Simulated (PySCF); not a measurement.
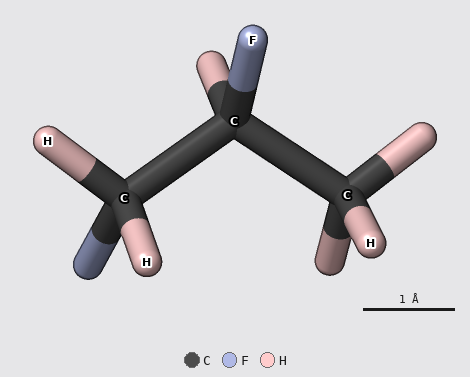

**Figure 1.** The structure as given in the input (stick view, seen at a tilt). Bond lengths as drawn: C–C 1.52 to 1.53 Å, C–F 1.37 to 1.38 Å and C–H 1.09 to 1.10 Å.

NMR shielding calculation, with input and output: C$_{3}$H$_{6}$F$_{2}$

- system: C$_{3}$H$_{6}$F$_{2}$
- method: GIAO B97-D/pcSseg-1 NMR shielding, non-relativistic, gas phase (PySCF 2.14.0)

The geometry comes from this level: GFN2-xTB. It belongs to a series of runs on one base structure; here: B97-D/pcSseg-1; level_shift 0.3. Figures and captions count atoms from 1; the log counts them from 0 in places.

**The input**
```
{"job": {"kind": "nmr", "xc": "B97-D", "basis": "pcSseg-1", "pop": true, "scf": {"level_shift": 0.3}}, "charge": 0, "multiplicity": 1}
C      1.243194    -0.371045    -0.066650
C      0.068529     0.588604    -0.136143
F      0.234199     1.598787     0.792064
C     -1.266510    -0.093272     0.170329
F     -1.593850    -0.937423    -0.856667
H      1.325955    -0.785410     0.935529
H      1.087198    -1.177432    -0.777605
H      2.167052     0.147080    -0.308933
H      0.012865     1.078788    -1.117147
H     -1.205851    -0.693783     1.083529
H     -2.067358     0.647776     0.255729
```

The first line tells a small driver script what to run in PySCF; the rest is the geometry in Å.

Run as:
```bash
OMP_NUM_THREADS=1 python <driver script> task.json out
```

**Log**
```
final grid: 89064 points
cycle   1  E = -317.2850408656  dE =  3.519e-01  |g| = 7.904e-01  |ddm| = 2.632e+00
cycle   2  E = -317.2689024072  dE =  1.614e-02  |g| = 9.498e-01  |ddm| = 9.004e-01
cycle   3  E = -317.3845074291  dE = -1.156e-01  |g| = 2.214e-01  |ddm| = 2.828e-01
cycle   4  E = -317.3928959414  dE = -8.389e-03  |g| = 4.108e-02  |ddm| = 1.168e-01
cycle   5  E = -317.3932239765  dE = -3.280e-04  |g| = 6.859e-03  |ddm| = 4.404e-02
cycle   6  E = -317.3932378848  dE = -1.391e-05  |g| = 2.125e-03  |ddm| = 1.182e-02
cycle   7  E = -317.3932388847  dE = -9.999e-07  |g| = 1.164e-03  |ddm| = 3.888e-03
cycle   8  E = -317.3932391126  dE = -2.279e-07  |g| = 2.444e-04  |ddm| = 1.324e-03
cycle   9  E = -317.3932391317  dE = -1.915e-08  |g| = 7.713e-05  |ddm| = 4.933e-04
cycle  10  E = -317.3932391342  dE = -2.433e-09  |g| = 2.541e-05  |ddm| = 1.897e-04
cycle  11  E = -317.3932391345  dE = -3.306e-10  |g| = 8.905e-06  |ddm| = 7.307e-05
level shift removed, Fock matrix diagonalised once more
converged SCF energy = -317.3932391345

GIAO shielding tensors (ppm)
atom      isotropic    diamagn.    paramagn.     s11        s22        s33       span
  0 C      159.982     248.797     -88.815    147.230    152.079    180.636     33.406
  1 C       88.867     243.500    -154.633     53.037     70.034    143.530     90.493
  2 F      383.771     473.384     -89.613    358.575    373.598    419.139     60.563
  3 C       92.178     243.086    -150.908     63.441     73.893    139.199     75.759
  4 F      420.436     473.014     -52.579    385.826    421.569    453.912     68.085
  5 H       30.678      30.371       0.308     27.779     28.746     35.510      7.731
  6 H       30.309      30.244       0.065     26.413     29.242     35.271      8.859
  7 H       30.143      29.194       0.950     26.618     27.993     35.820      9.202
  8 H       26.807      29.901      -3.094     24.031     27.175     29.215      5.184
  9 H       27.388      29.546      -2.158     24.460     27.518     30.187      5.727
 10 H       26.776      28.428      -1.652     23.307     27.484     29.536      6.229
```

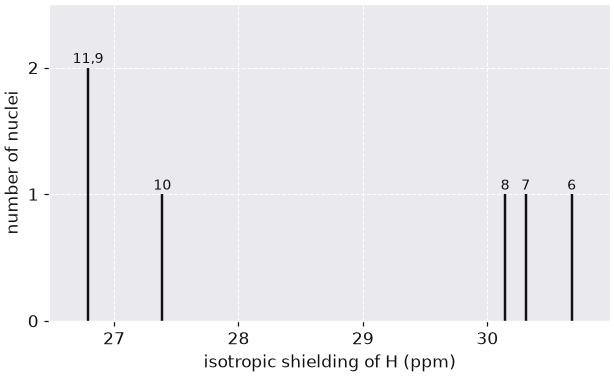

**Figure 2.** Isotropic shieldings of the hydrogen nuclei in this fixed geometry, labelled by atom number; shielding grows to the right, so chemical shift grows to the left. The least shielded is H11 (26.8 ppm), the most shielded H6 (30.7 ppm).

**Summary**

```tsv
quantity	value
outcome	converged
total energy	−317.393239 hartree
HOMO	−7.57 eV
LUMO	0.91 eV
dipole moment	0.51 D
isotropic shielding, C	88.9 to 160.0 ppm
isotropic shielding, F	383.8 to 420.4 ppm
isotropic shielding, H	26.8 to 30.7 ppm
hardware	1 CPU thread, shared host
wall time	12 s
peak memory	0.48 GiB
```

Settings chosen away from the usual ones: B97-D/pcSseg-1; level_shift 0.3.

Hardware: one thread of Arm Neoverse V1. The machine was shared with other jobs.
